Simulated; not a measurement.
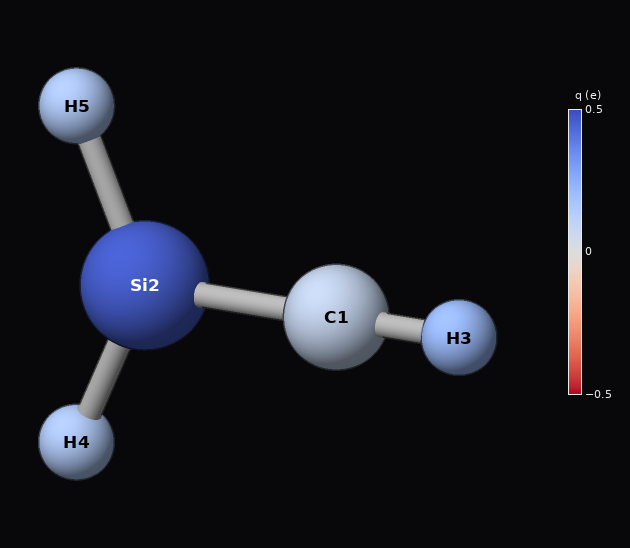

Atoms are coloured by their Mulliken charges. The species has charge +1 and is a spin singlet. Computed geometry: PBE-D4/def2-SVP optimisation. No frequency run is at hand to confirm it as a minimum. Level of theory: RKS PBE-D4/def2-SVP.

Give the Mulliken charges atom by atom.

```json
{"atom": "C1", "value (e)": "0.07"}
{"atom": "Si2", "value (e)": "0.45"}
{"atom": "H3", "value (e)": "0.20"}
{"atom": "H4", "value (e)": "0.14"}
{"atom": "H5", "value (e)": "0.14"}
```

Mulliken values depend strongly on the basis set and can even reverse the polarity of a bond.

Run time: the run behind this (5 atoms in its input) took 2 s on 2 threads of Arm Neoverse V2. The host was shared with other jobs. The program was a development build.
